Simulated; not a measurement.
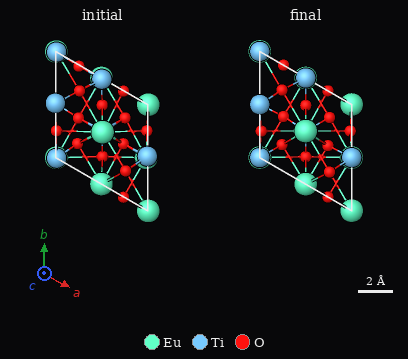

The structure of solid EuTiO$_{3}$ (a generated structure, set up in P1) before (left) and after (right) a relaxation, at one scale.

Style: ball-and-stick. Shown: the cell of the calculation, along the c axis.

Level of theory: DFT PBEsol+U, scalar-relativistic, plane waves, PAW.

The input:
```yaml
crystal:
  lattice:
    - [-3.897725984, 3.897725984, 3.897725984]
    - [3.897725984, -3.897725984, 3.897725984]
    - [3.897725984, 3.897725984, -3.897725984]
  atoms:
    - { symbol: Eu, position: [-0.0152975085, 0.4910289876, 0.4990686812], spin: 7.5 }
    - { symbol: Eu, position: [0.4972616427, 6.80011e-05, 0.4937767318], spin: 7.5 }
    - { symbol: Eu, position: [0.5097097548, 0.4952376295, 0.0002203381], spin: 7.5 }
    - { symbol: Eu, position: [0.0062108718, 0.0019774047, 0.013668553], spin: 7.5 }
    - { symbol: Ti, position: [0.5072394349, 0.5119731482, 0.5086912981] }
    - { symbol: Ti, position: [0.0094467025, -0.0003372336, 0.4991836119] }
    - { symbol: Ti, position: [-0.0038166715, 0.5112080608, 0.0045670464] }
    - { symbol: Ti, position: [0.5010146348, -0.0103741083, -0.0074281761] }
    - { symbol: O, position: [0.5077513966, 0.2648601473, 0.2569448719] }
    - { symbol: O, position: [-0.0087590232, 0.7492660019, 0.2501977996] }
    - { symbol: O, position: [0.0073591186, 0.2570574421, 0.757886282] }
    - { symbol: O, position: [0.5050947882, 0.7475375631, 0.7556446657] }
    - { symbol: O, position: [0.7533372835, 0.7519125326, 0.4957774333] }
    - { symbol: O, position: [0.2365808639, 0.2510345749, 0.4882706352] }
    - { symbol: O, position: [0.2586065216, 0.7586373573, 0.006346871] }
    - { symbol: O, position: [0.7599366897, 0.2556772664, 0.0009145871] }
    - { symbol: O, position: [0.73517216, 0.4989889641, 0.7473273801] }
    - { symbol: O, position: [0.2514774134, -0.0122724564, 0.7449221994] }
    - { symbol: O, position: [0.2468310212, 0.4972456575, 0.249388676] }
    - { symbol: O, position: [0.7364260379, -0.0044990043, 0.2459892746] }
basis:
  ecutwfc: 420
  xc_grid: 2
kpoints:
  mp_grid: { grid: [3, 3, 3], shift: [0.0, 0.0, 0.0] }
hamiltonian:
  xc: pbesol
  hubbard:
    sites:
      - { species: Eu, l: f, u_eff: 6.0 }
      - { species: Ti, l: d, u_eff: 3.0 }
scf:
  occupations: { method: gaussian, width: 0.02 }
  lower_state_search: "off"
output:
  forces: true
  stress: false
  eigenvalues: true
  populations: true
  hubbard: { sites: [{ species: Eu, l: f }] }
magnetization:
  spin_polarized: true
relax:
  adjacent_minimum: "off"
  f_tol: 0.03
  max_steps: 25
```

Command:
```bash
dft run input.yaml --threads 8 --pin off --max-ram 14336MiB --backend cpu --events-out ev --progress --plain --runs-dir out
```

### What changed between the two?

The largest moves, 0.12 Å, are those of O13 and O17. O17 goes along [1 −3 −1]. Largest moves by element: O 0.12 Å, Eu 0.10 Å, Ti 0.08 Å. The lattice vectors keep their values. Near-neighbour distances that change, for instance: Eu4–O13 2.855 → 2.668 Å, Eu3–O16 2.700 → 2.844 Å, Eu3–Ti7 3.514 → 3.376 Å, Eu3–Ti7 (another image) 3.240 → 3.375 Å. Bond angles that change, for instance: Eu4–O19–Ti7 93.8° → 87.3°, Eu4–O15–Ti7 86.3° → 92.6°, O14–Ti6–O18 95.9° → 90.0°. Within 0.06 Å the space group is P1 at the start and Im-3 at the end; at a tighter tolerance small leftover displacements or strains of the cell lower it. The energy falls by 0.555 eV per cell of the calculation in 3 geometry steps. Largest force component: 2 eV/Å at the start, 0.0039 eV/Å at the end. The run took 43 s on 8 threads of Intel(R) Xeon(R) 6975P-C (Granite Rapids), on a shared host, peak memory 2.1 GiB.
